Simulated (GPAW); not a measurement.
# 1 ML Co on Ir(001), 3 substrate layers: which magnetic order is lowest, part 2 of 2

Does 1 ML Co on Ir(001), 3 substrate layers prefer parallel or opposed moments, or none?

GPAW 26.7.0; PBE; plane waves with GPAW's PAW setups, scalar-relativistic.

So far, largest spin moment in the augmentation sphere (μB): step 2 (start 1: ferro +) 1.89.

## (3) Start 2: antiferro q=(1/2,1/2,0) +-

An opposed order shows whether the pairs that it reverses prefer unlike signs.

The cell is doubled to 8 atoms to hold this order. Its mesh is chosen so that both cells sample the same points.

File order2.py:

```python
import json
import numpy as np
from ase import Atoms
from ase.parallel import paropen, parprint
from gpaw import GPAW

atoms = Atoms(['Ir', 'Ir', 'Ir', 'Ir', 'Ir', 'Ir', 'Co', 'Co'],
    cell=[[5.418136, 0.0, 0.0],
         [2.709068, 2.709068, 0.0],
         [0.0, 0.0, 19.595874]],
    scaled_positions=[[0.0, 0.0, 0.357218],
         [0.5, 0.0, 0.357218],
         [0.0, 0.5, 0.454973],
         [0.5, 0.5, 0.454973],
         [0.0, 0.0, 0.552729],
         [0.5, 0.0, 0.552729],
         [0.0, 0.5, 0.642782],
         [0.5, 0.5, 0.642782]],
    pbc=True,
    magmoms=[0.0, 0.0, 0.0, 0.0, 0.0, 0.0, 2.0, -2.0])
atoms.calc = GPAW(mode={'name': 'pw', 'ecut': 500},
    xc='PBE',
    kpts={'size': (6, 12, 1), 'gamma': True},
    occupations={'name': 'fermi-dirac', 'width': 0.05},
    convergence={'density': 1e-05, 'energy': 1e-05},
    maxiter=250,
    symmetry={'tolerance': 1e-4},
    txt='order2.txt')
e = atoms.get_potential_energy(force_consistent=True)
res = {'free_energy': e, 'energy_sigma0': atoms.get_potential_energy(), 'fermi_energy': atoms.calc.get_fermi_level()}
res['moments'] = atoms.get_magnetic_moments().tolist()
res['total'] = atoms.get_magnetic_moment()
parprint('site moments (muB):', np.round(res['moments'], 3))
parprint(f"total moment: {res['total']:.3f} muB")
parprint(f'free energy: {e:.6f} eV')
atoms.calc.write('order2.gpw')
with paropen('results.json', 'w') as f:
    json.dump(res, f)
```

The run is started by

```sh
$ OMP_NUM_THREADS=1 mpirun -n 4 gpaw python order2.py > order2.log
```

Numbers of over 12 decimals in the logs are rounded to 6 here.

Output:

```text
site moments (muB): [-0.     0.    -0.06   0.06  -0.     0.     1.614 -1.614]
total moment: -0.000 muB
free energy: -67.211711 eV

--- order2.txt ---
Input parameters:
  mode=PW(ecut=500),
  convergence={'density': 1e-05, 'energy': 1e-05},
  kpts=MonkhorstPack(size=(6, 12, 1), gamma=True),
  maxiter=250,
  occupations=Occupations(name='fermi-dirac', width=0.05),
  symmetry=Symmetry(tolerance=0.0001),
  xc=XC(name='PBE')

Diagonalizing LCAO Hamiltonian
Converting LCAO to pw mode

           Co     Co

       Ir     Ir
           Ir     Ir

       Ir     Ir

Atoms  # Å, Bohr magnetons
|   | symbol |        x |        y |         z |    initial magnetic moments |
|---|--------|----------|----------|-----------|-----------------------------|
| 0 |     Ir | 0.000000 | 0.000000 |  6.999999 | ( 0.0000,  0.0000,  0.0000) |
| 1 |     Ir | 2.709068 | 0.000000 |  6.999999 | ( 0.0000,  0.0000,  0.0000) |
| 2 |     Ir | 1.354534 | 1.354534 |  8.915594 | ( 0.0000,  0.0000,  0.0000) |
| 3 |     Ir | 4.063602 | 1.354534 |  8.915594 | ( 0.0000,  0.0000,  0.0000) |
| 4 |     Ir | 0.000000 | 0.000000 | 10.831208 | ( 0.0000,  0.0000,  0.0000) |
| 5 |     Ir | 2.709068 | 0.000000 | 10.831208 | ( 0.0000,  0.0000,  0.0000) |
| 6 |     Co | 1.354534 | 1.354534 | 12.595875 | ( 0.0000,  0.0000,  2.0000) |
| 7 |     Co | 4.063602 | 1.354534 | 12.595875 | ( 0.0000,  0.0000, -2.0000) |

Unit cell  # Å
| periodic |        x |        y |         z |   lengths |    angles |
|----------|----------|----------|-----------|-----------|-----------|
|      yes | 5.418136 | 0.000000 |  0.000000 |  5.418136 | 90.000000 |
|      yes | 2.709068 | 2.709068 |  0.000000 |  3.831201 | 90.000000 |
|      yes | 0.000000 | 0.000000 | 19.595874 | 19.595874 | 45.000000 |

Number of symmetries: 2

BZ-sampling:
  Number of BZ points: 72
  Number of IBZ points: 38

  Monkhorst-Pack size: [6, 12, 1]
  Monkhorst-Pack shift: [0.083333, 0.041667, 0.0]

Plane wave coefficients: 7336
Cutoff: 500.0 eV

Spin-components: 2 (collinear spins)
Bands:           69
Projectors:      48
Spin-degeneracy: 1
Datatype:        complex128

Parallelization:
  kpt:    4
  domain: 1
  band:   1

Density:
  Valence electrons: 108.0
  Components: 2
  Grid points: [ 28  20 105]
  Charge: 0.0  # |e|

Potential:
  Grid points: [ 28  20 105]

[... setups left out ...]
Reference energy: -2982714.515825  # eV

eigensolver:
  PPCG
  Converge bands: occupied
  niter=2

density mixing:
  MSR1-Mixer
  Pratt-step length: 0.05
  Maximum mixing coefficient: 0.75
  Old densities: 10
  SVD Regularization: 0.005
  Good broyden scale: 1.0
  Trust region scale: 1.0
  Backstep threshold: 4.0
  History deletion threshold: 6.0
  Fourier metric: weight=20.0, sigma=0.015

occupation numbers:
  Fermi-Dirac:
    width: 0.0500  # eV

poisson solver:
  ecut: 4000.0  # eV

xc functional:
  name: PBE with 2 nearest neighbor stencil

convergence criteria:
- Maximum integral of absolute [dens]ity change: 1e-05 electrons / valence electron
- Maximum [total energy] change in last 3 cyles: 1e-05 eV / valence electron
- Maximum integral of absolute [eigenst]ate change: 4e-08 eV^2 / valence electron
maximum number of iterations: 250

SCF iterations
|iter     |      energy | eigst |  dens |  magmom |
|---------|-------------|-------|-------|---------|
|iter:   1|       0s |  -72.376966 | +0.30 |       |  +0.0000|
|iter:   2|      11s | -100.450080 | -0.47 | -0.90 |  -0.0000|
|iter:   3|      21s |  -68.923808 | -0.90 | -0.70 |  +0.0000|
|iter:   4|      32s |  -68.184194 | -2.03 | -1.21 |  -0.0000|
|iter:   5|      43s |  -68.358590 | -1.58 | -1.20 |  -0.0000|
|iter:   6|      54s |  -67.720588 | -2.05 | -1.18 |  -0.0000|
|iter:   7|      65s |  -68.238334 | -1.58 | -1.28 |  -0.0000|
|iter:   8|      76s |  -67.078453 | -2.19 | -1.17 |  -0.0000|
|iter:   9|      87s |  -67.076997 | -2.77 | -1.62 |  -0.0000|
|iter:  10|      97s |  -67.043152 | -2.45 | -1.64 |  -0.0000|
[... 16 iterations left out ...]
|iter:  27|     282s |  -67.153155 | -4.77 | -2.91 |  +0.0000|
|iter:  28|     293s |  -67.153282c| -5.59 | -3.26 |  +0.0000|
|iter:  29|     304s |  -67.153317c| -6.51 | -3.83 |  +0.0000|
|iter:  30|     317s |  -67.153356c| -6.69 | -4.07 |  +0.0000|
|iter:  31|     328s |  -67.153399c| -6.77 | -4.06 |  +0.0000|
|iter:  32|     339s |  -67.153369c| -6.78 | -4.07 |  -0.0001|
|iter:  33|     350s |  -67.153410c| -6.78 | -3.78 |  +0.0000|
|iter:  34|     356s |  -67.153409c| -7.58c| -4.58 |  +0.0000|
|iter:  35|     361s |  -67.153413c| -7.76c| -4.80 |  +0.0000|
|iter:  36|     367s |  -67.153417c| -8.04c| -5.12c|  -0.0000|

Converged in 36 steps
Energy contributions relative to reference atoms: (reference = -2982714.515825)

Energy contributions:
  Kinetic:          25.360230
  Coulomb:         -22.897047
  Zero:             -1.190849
  External:          0.000000
  Xc:              -68.367458
  Entropy:          -0.116586
  Spinorbit:         0.000000
  ----------------------------
  Free energy:     -67.211711
  Extrapolated:    -67.153417

dipole moment: (-112.748735, -39.266641, 0.153319)  # |e|*Ang

Total magnetic moment: (0.000000, 0.000000, -0.000005)

Local magnetic moments
|        x |        y |         z |
|----------|----------|-----------|
| 0.000000 | 0.000000 | -0.000001 |  # Ir   0
| 0.000000 | 0.000000 |  0.000002 |  # Ir   1
| 0.000000 | 0.000000 | -0.059906 |  # Ir   2
| 0.000000 | 0.000000 |  0.059906 |  # Ir   3
| 0.000000 | 0.000000 | -0.000010 |  # Ir   4
| 0.000000 | 0.000000 |  0.000011 |  # Ir   5
| 0.000000 | 0.000000 |  1.614173 |  # Co   6
| 0.000000 | 0.000000 | -1.614177 |  # Co   7

Fermi level: 2.093
Eigenvalues  # (at kpt = [0.000, -0.000, 0.000])
| band index |      eig [eV] | occ [0-1] |      eig [eV] | occ [0-1] |
|------------|---------------|-----------|---------------|-----------|
|          0 |       -47.913 |     1.000 |       -47.913 |     1.000 |
|        ... |               |           |               |           |
|         41 |         0.543 |     1.000 |         0.543 |     1.000 |
|         42 |         0.592 |     1.000 |         0.592 |     1.000 |
|         43 |         1.130 |     1.000 |         1.130 |     1.000 |
|         44 |         1.435 |     1.000 |         1.435 |     1.000 |
|         45 |         1.571 |     1.000 |         1.571 |     1.000 |
|         46 |         1.572 |     1.000 |         1.571 |     1.000 |
|         47 |         1.814 |     0.996 |         1.814 |     0.996 |
|         48 |         1.874 |     0.988 |         1.874 |     0.988 |
|         49 |         2.233 |     0.057 |         2.233 |     0.057 |
|         50 |         2.233 |     0.057 |         2.233 |     0.057 |
|         51 |         2.319 |     0.011 |         2.319 |     0.011 |
|         52 |         2.361 |     0.005 |         2.361 |     0.005 |
|         53 |         2.474 |     0.000 |         2.474 |     0.000 |
|         54 |         2.502 |     0.000 |         2.502 |     0.000 |
|         55 |         2.846 |     0.000 |         2.846 |     0.000 |
|         56 |         3.135 |     0.000 |         3.135 |     0.000 |
|        ... |               |           |               |           |
|         68 |         8.716 |     0.000 |         8.716 |     0.000 |

No gap
No difference between direct/indirect transitions
```

Run time: 6.5 min. Hardware: 4 MPI ranks of Intel Xeon 6975P-C (Granite Rapids), shared host; peak memory 2 GiB.

Spin moment in the augmentation sphere by atom:

| atom | spin moment in the augmentation sphere (μB) |
| --- | --- |
| Ir1 | 0.00 |
| Ir2 | 0.00 |
| Ir3 | -0.06 |
| Ir4 | 0.06 |
| Ir5 | 0.00 |
| Ir6 | 0.00 |
| Co7 | 1.61 |
| Co8 | -1.61 |

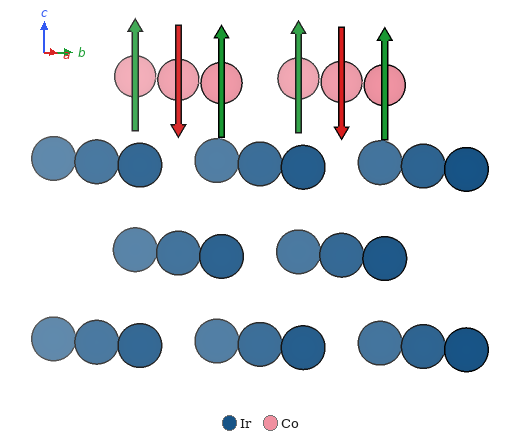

Spin moment in the augmentation sphere as arrows, the longest 1.61 μB. Up and down stand for the sign. Arrows give size and sign along the axis of quantisation, drawn up and down the page. The two directions have two colours. 1×2×1 cells are drawn. Some periodic images of atoms are drawn too.

Numbers from this step:

| Quantity | Value |
| --- | --- |
| magnetization | 0 μB |
| final state | antiferromagnetic |

It lies 129 meV a seeded atom over the first start, and its largest moment is 1.61 μB against 1.89 μB.

## (4) Run 3 (antiferro q=(0,1/2,0) +-)

Reversing part of the moments tests the sign of the couplings between them.

The cell is doubled to 8 atoms to hold this order. Its mesh is chosen so that both cells sample the same points.

File order3.py:

```python
import json
import numpy as np
from ase import Atoms
from ase.parallel import paropen, parprint
from gpaw import GPAW

atoms = Atoms(['Ir', 'Ir', 'Ir', 'Ir', 'Ir', 'Ir', 'Co', 'Co'],
    cell=[[2.709068, 0.0, 0.0],
         [0.0, 5.418136, 0.0],
         [0.0, 0.0, 19.595874]],
    scaled_positions=[[0.0, 0.0, 0.357218],
         [0.0, 0.5, 0.357218],
         [0.5, 0.25, 0.454973],
         [0.5, 0.75, 0.454973],
         [0.0, 0.0, 0.552729],
         [0.0, 0.5, 0.552729],
         [0.5, 0.25, 0.642782],
         [0.5, 0.75, 0.642782]],
    pbc=True,
    magmoms=[0.0, 0.0, 0.0, 0.0, 0.0, 0.0, 2.0, -2.0])
atoms.calc = GPAW(mode={'name': 'pw', 'ecut': 500},
    xc='PBE',
    kpts={'size': (12, 6, 1), 'gamma': True},
    occupations={'name': 'fermi-dirac', 'width': 0.05},
    convergence={'density': 1e-05, 'energy': 1e-05},
    maxiter=250,
    symmetry={'tolerance': 1e-4},
    txt='order3.txt')
e = atoms.get_potential_energy(force_consistent=True)
res = {'free_energy': e, 'energy_sigma0': atoms.get_potential_energy(), 'fermi_energy': atoms.calc.get_fermi_level()}
res['moments'] = atoms.get_magnetic_moments().tolist()
res['total'] = atoms.get_magnetic_moment()
parprint('site moments (muB):', np.round(res['moments'], 3))
parprint(f"total moment: {res['total']:.3f} muB")
parprint(f'free energy: {e:.6f} eV')
atoms.calc.write('order3.gpw')
with paropen('results.json', 'w') as f:
    json.dump(res, f)
```

The run is started by

```sh
$ OMP_NUM_THREADS=1 mpirun -n 4 gpaw python order3.py > order3.log
```

Output:

```text
site moments (muB): [ 0.     0.     0.077 -0.077  0.     0.     1.714 -1.714]
total moment: 0.000 muB
free energy: -67.332200 eV

--- order3.txt ---
Input parameters:
  mode=PW(ecut=500),
  convergence={'density': 1e-05, 'energy': 1e-05},
  kpts=MonkhorstPack(size=(12, 6, 1), gamma=True),
  maxiter=250,
  occupations=Occupations(name='fermi-dirac', width=0.05),
  symmetry=Symmetry(tolerance=0.0001),
  xc=XC(name='PBE')
[...]
|         49 |         1.320 |     1.000 |         1.320 |     1.000 |
[...]
|         59 |         3.048 |     0.000 |         3.048 |     0.000 |
|         60 |         3.157 |     0.000 |         3.157 |     0.000 |
|         61 |         3.181 |     0.000 |         3.181 |     0.000 |
|        ... |               |           |               |           |
|         68 |         7.282 |     0.000 |         7.282 |     0.000 |

No gap
No difference between direct/indirect transitions

[key lines of the parts left out:]
Free energy:     -67.332200
Converged in 36 steps
dipole moment: (-39.265542, -39.265547, 0.174289)  # |e|*Ang
Fermi level: 2.134
```

Wall time 4.5 min (4 MPI ranks); peak memory 1.7 GiB.

Spin moment in the augmentation sphere by atom:

| atom | spin moment in the augmentation sphere (μB) |
| --- | --- |
| Ir1 | 0.00 |
| Ir2 | 0.00 |
| Ir3 | 0.08 |
| Ir4 | -0.08 |
| Ir5 | 0.00 |
| Ir6 | 0.00 |
| Co7 | 1.71 |
| Co8 | -1.71 |

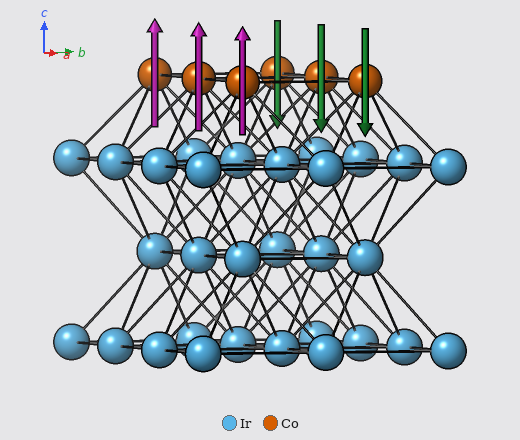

Spin moment in the augmentation sphere as arrows, the longest 1.71 μB. Up and down stand for the sign. Arrows give size and sign along the axis of quantisation, drawn up and down the page. The two directions have two colours. 3×1×1 cells are drawn. Some periodic images of atoms are drawn too.

This step gave:

```yaml
magnetization: 0 μB
final_state: antiferromagnetic
```

It lies 68.8 meV a seeded atom over the first start, and its largest moment is 1.71 μB against 1.89 μB.

## (5) Start 4: no spin polarisation

A run without seeds gives the energy of the state without moments.

File nospin.py:

```python
import json
import numpy as np
from ase import Atoms
from ase.parallel import paropen, parprint
from gpaw import GPAW

atoms = Atoms(['Ir', 'Ir', 'Ir', 'Co'],
    cell=[[2.709068, 0.0, 0.0],
         [0.0, 2.709068, 0.0],
         [0.0, 0.0, 19.595874]],
    scaled_positions=[[0.0, 0.0, 0.357218],
         [0.5, 0.5, 0.454973],
         [0.0, 0.0, 0.552729],
         [0.5, 0.5, 0.642782]],
    pbc=True)
atoms.calc = GPAW(mode={'name': 'pw', 'ecut': 500},
    xc='PBE',
    kpts={'size': (12, 12, 1), 'gamma': True},
    occupations={'name': 'fermi-dirac', 'width': 0.05},
    convergence={'density': 1e-05, 'energy': 1e-05},
    maxiter=250,
    symmetry={'tolerance': 1e-4},
    txt='nospin.txt')
e = atoms.get_potential_energy(force_consistent=True)
res = {'free_energy': e, 'energy_sigma0': atoms.get_potential_energy(), 'fermi_energy': atoms.calc.get_fermi_level()}
parprint(f'free energy: {e:.6f} eV')
atoms.calc.write('nospin.gpw')
with paropen('results.json', 'w') as f:
    json.dump(res, f)
```

The run is started by

```sh
$ OMP_NUM_THREADS=1 mpirun -n 4 gpaw python nospin.py > nospin.log
```

Output:

```text
free energy: -33.469596 eV

--- nospin.txt ---
Input parameters:
  mode=PW(ecut=500),
  convergence={'density': 1e-05, 'energy': 1e-05},
  kpts=MonkhorstPack(size=(12, 12, 1), gamma=True),
  maxiter=250,
  occupations=Occupations(name='fermi-dirac', width=0.05),
  symmetry=Symmetry(tolerance=0.0001),
  xc=XC(name='PBE')

Diagonalizing LCAO Hamiltonian
Converting LCAO to pw mode
   .------.
  /|      |
 * |      |
[...]
|          0 |       -48.012 |     2.000 |
|        ... |               |           |
|         20 |         0.278 |     2.000 |
|         21 |         0.468 |     2.000 |
|         22 |         0.468 |     2.000 |
|         23 |         1.174 |     2.000 |
[...]
|         33 |         3.846 |     0.000 |
|         34 |         6.862 |     0.000 |
|         35 |         7.282 |     0.000 |
|         36 |         8.762 |     0.000 |

No gap
No difference between direct/indirect transitions

[key lines of the parts left out:]
Free energy:     -33.469596
Converged in 26 steps
dipole moment: (-19.643174, -19.643174, 0.055081)  # |e|*Ang
Fermi level: 1.970
```

Run time: 35 s. Hardware: 4 MPI ranks; peak memory 0.86 GiB; 2.3 min of CPU time.

This step gave:

```yaml
final_state: non-magnetic (no spin polarisation)
```

It lies 265 meV a seeded atom over the first start.

## (6) The states side by side

These are free energies at a smearing of 0.05 eV, so its entropy term is in the differences. They are divided by the number of seeded atoms, so that cells of unlike size compare. Wavevectors q in the names are fractions of the reciprocal vectors of the first run's cell.

Orders:

| start | final state | typed order kept | energy over the lowest (meV a seeded atom) | largest site moment (μB) | net moment (μB a primitive cell) | mesh matched | CPU time (s) |
| --- | --- | --- | --- | --- | --- | --- | --- |
| ferro + | ferromagnetic | yes | 0 | 1.895 | 2.206 | yes | 188.9 |
| antiferro q=(1/2,1/2,0) +- | antiferromagnetic | yes | 129 | 1.614 | 0 | yes | 1550 |
| antiferro q=(0,1/2,0) +- | antiferromagnetic | yes | 68.8 | 1.714 | 0 | yes | 1081 |
| no spin polarisation | non-magnetic | - | 265.3 | 0 | 0 | yes | 137.6 |

## (7) Outcome

| Quantity | Value |
| --- | --- |
| lowest state found | ferromagnetic (typed ferro +) |
| largest site moment | 1.89 μB |
| next state | antiferromagnetic, 68.8 meV a seeded atom higher |
| energy gained by spin polarisation | 265 meV a seeded atom |

In words: The lowest state found is ferromagnetic, reached from the start ferro +, with moments up to 1.89 μB. The next state costs 69 meV a seeded atom. Only 4 starts are shown; other collinear patterns, canted and longer-period orders are not.

[Logs and program files are shortened in this print: banners, set-up blocks, solver, clock and traceback lines can be left out without a mark of their own.]

[Logs are printed without paths, hosts, clocks, repeated set-up lines and the standing remarks that a program may print on its own settings, such as how far it seeks lower states.]

[Hosts, paths, dates, database ids (printed as entryN), source tags and the programs' standing remarks are cut or masked in the printed files.]

[Where a cell is said to come from a database of computed structures, the database is the Materials Project.]
